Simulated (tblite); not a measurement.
# Geometry relaxation of C6H10F2OSi (part 1 of 3)

- system: C6H10F2OSi
- method: GFN2-xTB geometry optimisation, gas phase (tblite 0.8.0)

It belongs to a series of runs on one base structure; here: H on C replaced by CHF2.

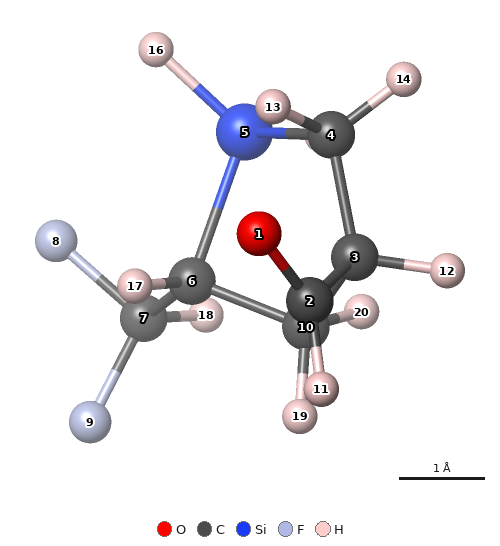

Figure 1. The starting structure (ball-and-stick view, seen at a tilt; atoms are numbered from 1 in the order of the input). Bond lengths as drawn: C–C 1.47 to 1.51 Å, C–F 1.39 to 1.41 Å, C–H 1.08 to 1.15 Å, C–O 1.24 Å, C–Si 1.86 to 1.89 Å and H–Si 1.43 to 1.47 Å.

### The input
```
{"job": {"kind": "relax", "xc": "GFN2-xTB", "basis": "xTB"}, "charge": 0, "multiplicity": 1}
O      2.559300    -0.635700     1.458800
C      2.089100    -1.129500     0.420100
C      1.383700    -0.234100    -0.511500
C      1.322900     1.185000    -0.052000
Si    -0.497900     1.535200     0.113300
C     -0.909600    -0.290500     0.376900
C     -2.367500    -0.416100     0.165700
F     -2.954100     0.426700     1.129400
F     -2.842100    -1.681700     0.473500
C     -0.017400    -0.767900    -0.727500
H      2.197200    -2.192100     0.198200
H      1.917300    -0.276800    -1.477900
H      1.753100     1.200200     1.009200
H      1.894300     1.894500    -0.630500
H     -1.009300     1.908300    -1.216100
H     -0.888500     2.374000     1.205900
H     -0.531900    -0.654800     1.345100
H     -2.676500    -0.081600    -0.836900
H     -0.045700    -1.858800    -0.791100
H     -0.381700    -0.293400    -1.655700
```

The first line tells a small driver script what to run in tblite; the rest is the geometry in Å.

Run on 1 CPU thread, shared host.

Command:
```bash
OMP_NUM_THREADS=1 python <driver script> task.json out
```

### The program's output
```
step      E/eV     max force
  0    -902.45635    4.042
  1    -902.66837    4.832
  2    -902.83023    0.746
  3    -902.89860    0.796
  4    -902.99346    0.388
  5    -903.00994    0.356
  6    -903.04028    0.402
  7    -903.05695    0.379
  8    -903.07577    0.318
  9    -903.09170    0.341
 10    -903.10775    0.305
 11    -903.12013    0.243
 12    -903.12994    0.201
 13    -903.13763    0.202
 14    -903.14390    0.180
 15    -903.14962    0.184
 16    -903.15559    0.194
 17    -903.16132    0.174
 18    -903.16608    0.150
 19    -903.17002    0.134
 20    -903.17388    0.142
 21    -903.17820    0.131
 22    -903.18251    0.136
 23    -903.18587    0.151
 24    -903.18849    0.137
 25    -903.19097    0.130
 26    -903.19317    0.090
 27    -903.19496    0.077
 28    -903.19649    0.089
 29    -903.19795    0.099
 30    -903.19935    0.094
 31    -903.20055    0.072
 32    -903.20161    0.065
 33    -903.20286    0.090
 34    -903.20444    0.103
 35    -903.20607    0.089
 36    -903.20738    0.074
 37    -903.20842    0.074
 38    -903.20952    0.086
 39    -903.21093    0.090
 40    -903.21260    0.087
 41    -903.21434    0.085
 42    -903.21616    0.116
 43    -903.21833    0.132
 44    -903.22099    0.124
 45    -903.22405    0.138
 46    -903.22773    0.149
 47    -903.23272    0.186
 48    -903.23929    0.214
 49    -903.24636    0.200
 50    -903.25217    0.174
 51    -903.25606    0.176
 52    -903.25310    0.346
 53    -903.26132    0.145
 54    -903.26358    0.152
 55    -903.26933    0.155
 56    -903.27230    0.130
 57    -903.27627    0.175
 58    -903.27803    0.180
 59    -903.28048    0.099
 60    -903.28200    0.098
 61    -903.28550    0.097
 62    -903.28826    0.108
 63    -903.29100    0.100
 64    -903.29329    0.097
 65    -903.29515    0.088
 66    -903.29626    0.110
 67    -903.29776    0.105
 68    -903.29889    0.081
 69    -903.30002    0.078
 70    -903.30050    0.072
 71    -903.30117    0.080
 72    -903.30231    0.072
 73    -903.30279    0.080
 74    -903.30336    0.054
 75    -903.30377    0.061
 76    -903.30426    0.060
 77    -903.30483    0.059
 78    -903.30552    0.078
 79    -903.30621    0.104
 80    -903.30694    0.113
 81    -903.30791    0.114
 82    -903.30940    0.119
 83    -903.31162    0.186
 84    -903.31452    0.210
 85    -903.31731    0.229
 86    -903.31705    0.593
 87    -903.31693    0.703
 88    -903.32197    0.113
 89    -903.32371    0.114
 90    -903.32709    0.434
 91    -903.33053    0.101
 92    -903.33528    0.104
 93    -903.33948    0.257
 94    -903.34172    0.113
 95    -903.34590    0.114
 96    -903.34923    0.108
 97    -903.35145    0.239
 98    -903.35286    0.127
 99    -903.35445    0.118
100    -903.35596    0.222
101    -903.35749    0.185
102    -903.35988    0.110
103    -903.36145    0.082
104    -903.36213    0.055
105    -903.36250    0.040
106    -903.36280    0.051
107    -903.36304    0.041
108    -903.36325    0.046
109    -903.36342    0.043
110    -903.36354    0.031
111    -903.36366    0.026
112    -903.36378    0.023
113    -903.36391    0.027
114    -903.36404    0.029
115    -903.36419    0.026
116    -903.36434    0.026
117    -903.36448    0.027
118    -903.36459    0.021
119    -903.36469    0.022
120    -903.36479    0.021
121    -903.36488    0.021
122    -903.36497    0.020
123    -903.36506    0.017
124    -903.36513    0.018
125    -903.36519    0.015
126    -903.36522    0.012
127    -903.36526    0.013
128    -903.36530    0.014
129    -903.36535    0.017
130    -903.36539    0.017
131    -903.36544    0.015
132    -903.36548    0.017
133    -903.36552    0.015
134    -903.36557    0.016
135    -903.36560    0.013
136    -903.36562    0.011
137    -903.36565    0.010
138    -903.36567    0.012
139    -903.36570    0.011
140    -903.36573    0.016
141    -903.36576    0.015
142    -903.36578    0.011
143    -903.36580    0.007
```

### Trajectory as extended XYZ (Å, eV, eV/Å), 24 of the 144 frames kept, from step=0 to step=143
```
20
Properties=species:S:1:pos:R:3:forces:R:3 step=0 energy=-902.45635
O     2.5593   -0.6357    1.4588   -0.6100  -1.8990  -1.7510
C     2.0891   -1.1295    0.4201    1.6200   1.8630   3.2000
C     1.3837   -0.2341   -0.5115    0.3840  -0.6710  -1.6860
C     1.3229    1.1850   -0.0520    0.6270   0.7620   1.9610
Si   -0.4979    1.5352    0.1133   -0.3340   1.0390   0.1510
C    -0.9096   -0.2905    0.3769    0.7890   0.8530   0.3060
C    -2.3675   -0.4161    0.1657   -0.3450  -0.4080   1.6710
F    -2.9541    0.4267    1.1294   -0.1110  -0.7280  -0.9920
F    -2.8421   -1.6817    0.4735    0.0340   0.9400  -0.5470
C    -0.0174   -0.7679   -0.7275   -0.6320  -0.8490  -1.0090
H     2.1972   -2.1921    0.1982   -0.0990  -0.0920  -0.1080
H     1.9173   -0.2768   -1.4779   -0.0420  -0.2280   0.1230
H     1.7531    1.2002    1.0092   -0.2670   0.1660  -1.2390
H     1.8943    1.8945   -0.6305    0.1790  -0.0680  -0.1540
H    -1.0093    1.9083   -1.2161   -0.1880   0.1560   0.1090
H    -0.8885    2.3740    1.2059   -0.1800   0.3780   0.3040
H    -0.5319   -0.6548    1.3451   -0.6340  -0.0840  -0.2650
H    -2.6765   -0.0816   -0.8369   -0.3040  -0.3870   0.3250
H    -0.0457   -1.8588   -0.7911    0.1230  -0.0240  -0.3770
H    -0.3817   -0.2934   -1.6557   -0.0120  -0.7200  -0.0220
20
Properties=species:S:1:pos:R:3:forces:R:3 step=6 energy=-903.04028
O     2.6027   -0.7299    1.5064    0.0990   0.1470   0.1880
C     2.1339   -1.0997    0.4720   -0.1730  -0.2190  -0.2900
C     1.4092   -0.2422   -0.5404   -0.1240   0.0280   0.0630
C     1.3389    1.2067   -0.0297    0.0840   0.0790   0.0960
Si   -0.4962    1.6341    0.1430   -0.0100  -0.1450   0.0830
C    -0.8812   -0.2330    0.3677   -0.1460   0.0490  -0.1000
C    -2.3602   -0.4128    0.2113   -0.2380   0.0000  -0.1160
F    -3.0228    0.3939    1.0966    0.0580  -0.1330  -0.0750
F    -2.8342   -1.6641    0.4468    0.2020  -0.0700   0.1060
C    -0.0203   -0.7991   -0.7617   -0.0920   0.0120   0.0260
H     2.1831   -2.1657    0.1877   -0.0050  -0.1190  -0.1080
H     1.9456   -0.3105   -1.4940    0.0740  -0.0490   0.1500
H     1.7875    1.2254    0.9701    0.0740   0.0360  -0.1230
H     1.9197    1.8872   -0.6398    0.0610   0.0300  -0.1210
H    -1.0447    1.9549   -1.1934   -0.0390   0.2000   0.2550
H    -0.9263    2.4551    1.2641    0.0220   0.0580  -0.0880
H    -0.5848   -0.6572    1.3284    0.0460   0.0840  -0.0090
H    -2.7083   -0.1369   -0.7916   -0.0740   0.0390  -0.1440
H    -0.0383   -1.8917   -0.8377    0.0790   0.1040   0.1740
H    -0.4085   -0.4038   -1.7087    0.1020  -0.1320   0.0320
20
Properties=species:S:1:pos:R:3:forces:R:3 step=12 energy=-903.12994
O     2.6167   -0.7660    1.4986   -0.0440  -0.0770  -0.0570
C     2.1161   -1.1264    0.4713    0.0110   0.0520   0.0370
C     1.3923   -0.2397   -0.5183    0.1560  -0.0590  -0.0270
C     1.3573    1.2249   -0.0330    0.0500  -0.1230   0.0140
Si   -0.4812    1.6524    0.1856    0.0620   0.0680  -0.0480
C    -0.9131   -0.1993    0.3341    0.0740  -0.0390  -0.0080
C    -2.3862   -0.4247    0.1764   -0.0250  -0.0290   0.0370
F    -3.0671    0.3458    1.0673   -0.0750   0.0850   0.0530
F    -2.7622   -1.6980    0.4611    0.0180  -0.1030  -0.1160
C    -0.0309   -0.7985   -0.7575    0.1740  -0.0150  -0.0320
H     2.1719   -2.1877    0.1462   -0.0500   0.0810   0.0520
H     1.9779   -0.3410   -1.4405   -0.0970   0.0550  -0.0380
H     1.8595    1.2592    0.9382    0.0080   0.0180  -0.0260
H     1.9316    1.8809   -0.6863   -0.1590  -0.0580  -0.0290
H    -1.0811    2.0746   -1.0806   -0.0410   0.1500  -0.1280
H    -0.9284    2.5139    1.2623    0.0710  -0.0040   0.1510
H    -0.6122   -0.6146    1.2985   -0.0460   0.0190   0.0430
H    -2.7691   -0.1661   -0.8213   -0.0020  -0.1170  -0.0630
H    -0.0076   -1.8921   -0.7625   -0.0880   0.0270   0.1410
H    -0.3893   -0.4871   -1.7427    0.0020   0.0690   0.0450
20
Properties=species:S:1:pos:R:3:forces:R:3 step=19 energy=-903.17002
O     2.6165   -0.7972    1.5096   -0.0290  -0.0340  -0.1050
C     2.1224   -1.1390    0.4731   -0.0560   0.0490   0.0400
C     1.4077   -0.2456   -0.5143   -0.0370   0.0000   0.0240
C     1.3611    1.2182   -0.0372   -0.0290   0.0140  -0.0770
Si   -0.4785    1.6815    0.1857    0.0520   0.0340   0.0190
C    -0.9269   -0.1699    0.3239    0.0770  -0.0010   0.0020
C    -2.3950   -0.4444    0.1509    0.0930  -0.0220  -0.0050
F    -3.0983    0.3105    1.0392   -0.1020  -0.0670  -0.0560
F    -2.7117   -1.7383    0.4285   -0.0170   0.0030   0.0100
C    -0.0207   -0.7966   -0.7328    0.0340  -0.0300  -0.0360
H     2.1412   -2.1992    0.1441    0.0380   0.0340   0.0590
H     1.9705   -0.3349   -1.4541   -0.0880  -0.0190   0.0970
H     1.9050    1.2805    0.9103   -0.0610   0.0430  -0.0750
H     1.8806    1.8634   -0.7406    0.0290   0.0420   0.0130
H    -1.0921    2.2043   -1.0492    0.0780  -0.0240   0.0560
H    -0.8667    2.5136    1.3164    0.0780  -0.0640   0.0450
H    -0.6413   -0.5728    1.3005   -0.0460   0.0710   0.0320
H    -2.7902   -0.2284   -0.8539    0.0570   0.0310   0.0120
H    -0.0271   -1.8863   -0.6739   -0.0110  -0.0470  -0.0380
H    -0.3616   -0.5088   -1.7292   -0.0600  -0.0130  -0.0170
20
Properties=species:S:1:pos:R:3:forces:R:3 step=25 energy=-903.19097
O     2.6161   -0.8030    1.5108   -0.0280   0.0940   0.0010
C     2.1081   -1.1393    0.4803    0.0600   0.0410   0.0380
C     1.3959   -0.2485   -0.5077   -0.0150   0.0000  -0.0370
C     1.3580    1.2257   -0.0689   -0.0210   0.0210   0.0170
Si   -0.4663    1.6992    0.1970   -0.0480  -0.0080   0.0180
C    -0.9325   -0.1518    0.3257   -0.0470   0.0560   0.0540
C    -2.3911   -0.4626    0.1314    0.0310   0.0070  -0.0190
F    -3.1513    0.2612    0.9960   -0.0160   0.0040  -0.0240
F    -2.6716   -1.7668    0.4062   -0.0010   0.0150  -0.0440
C    -0.0270   -0.8036   -0.7181   -0.0860   0.0380   0.0500
H     2.1292   -2.2002    0.1597   -0.0270  -0.0080  -0.0180
H     1.9440   -0.3459   -1.4476    0.0760  -0.0830  -0.0650
H     1.9089    1.3136    0.8669    0.0680   0.0060   0.0590
H     1.8651    1.8705   -0.7830    0.0200  -0.0650  -0.0360
H    -1.0635    2.2812   -1.0145   -0.0010  -0.0240   0.0520
H    -0.7834    2.4809    1.3858    0.0220  -0.0370  -0.0090
H    -0.6657   -0.5169    1.3231    0.0250  -0.0480  -0.0380
H    -2.7622   -0.2555   -0.8846    0.0160  -0.0170   0.0050
H    -0.0446   -1.8933   -0.6425    0.0270  -0.0010  -0.0060
H    -0.3712   -0.5342   -1.7193   -0.0550   0.0090   0.0040
20
Properties=species:S:1:pos:R:3:forces:R:3 step=31 energy=-903.20055
O     2.6061   -0.7666    1.5089    0.0340   0.0270   0.0500
C     2.1031   -1.1238    0.4839   -0.0370  -0.0170   0.0210
C     1.3894   -0.2487   -0.5149   -0.0120  -0.0210  -0.0010
C     1.3605    1.2272   -0.0807    0.0420  -0.0220  -0.0380
Si   -0.4595    1.7039    0.2120    0.0520  -0.0180   0.0170
C    -0.9384   -0.1403    0.3384   -0.0050  -0.0410  -0.0090
C    -2.3889   -0.4673    0.1186   -0.0350  -0.0030  -0.0100
F    -3.1875    0.2381    0.9627    0.0240   0.0160  -0.0050
F    -2.6536   -1.7778    0.3786   -0.0010  -0.0070  -0.0040
C    -0.0386   -0.7972   -0.7064   -0.0100  -0.0200  -0.0230
H     2.1201   -2.1897    0.1751    0.0180   0.0110   0.0390
H     1.9422   -0.3801   -1.4521   -0.0250   0.0430  -0.0090
H     1.9278    1.3269    0.8484    0.0170  -0.0400  -0.0580
H     1.8628    1.8507   -0.8150    0.0040   0.0440  -0.0240
H    -1.0559    2.3095   -0.9826   -0.0530   0.0020   0.0110
H    -0.7343    2.4525    1.4275   -0.0210   0.0360   0.0400
H    -0.6691   -0.5120    1.3309   -0.0150  -0.0420   0.0210
H    -2.7390   -0.2688   -0.9058    0.0130   0.0260  -0.0210
H    -0.0500   -1.8869   -0.6265   -0.0090  -0.0060   0.0130
H    -0.4023   -0.5389   -1.7041    0.0190   0.0310  -0.0080
20
Properties=species:S:1:pos:R:3:forces:R:3 step=37 energy=-903.20842
O     2.6013   -0.7204    1.5169   -0.0200   0.0010  -0.0120
C     2.0970   -1.1064    0.5021    0.0090  -0.0050  -0.0550
C     1.3836   -0.2551   -0.5221    0.0350   0.0160   0.0050
C     1.3704    1.2259   -0.1084   -0.0160  -0.0030   0.0290
Si   -0.4436    1.7008    0.2376   -0.0100  -0.0290   0.0190
C    -0.9392   -0.1450    0.3511    0.0140  -0.0280  -0.0290
C    -2.3873   -0.4676    0.1030   -0.0170   0.0240   0.0170
F    -3.2019    0.2317    0.9348   -0.0020   0.0260   0.0170
F    -2.6542   -1.7808    0.3510   -0.0090   0.0210  -0.0210
C    -0.0474   -0.7973   -0.7024    0.0610  -0.0110  -0.0110
H     2.1229   -2.1783    0.2199   -0.0110  -0.0050   0.0390
H     1.9308   -0.3948   -1.4613    0.0020  -0.0350   0.0240
H     1.9630    1.3111    0.8058    0.0010   0.0680  -0.0250
H     1.8636    1.8490   -0.8523   -0.0700  -0.0240   0.0010
H    -1.0781    2.3143   -0.9373   -0.0090  -0.0130   0.0450
H    -0.7086    2.4412    1.4648    0.0190  -0.0110  -0.0150
H    -0.6815   -0.5431    1.3374   -0.0230   0.0230   0.0010
H    -2.7162   -0.2616   -0.9279    0.0130   0.0110   0.0110
H    -0.0614   -1.8871   -0.6209   -0.0090   0.0040  -0.0480
H    -0.4184   -0.5257   -1.6949    0.0420  -0.0310   0.0090
```

The GFN2-xTB geometry optimisation behind this (20 atoms in its input) took 1 s (wall time) on one thread of Arm Neoverse V2, with a peak memory of 0.18 GiB. The machine was shared with other jobs, which can slow a run.
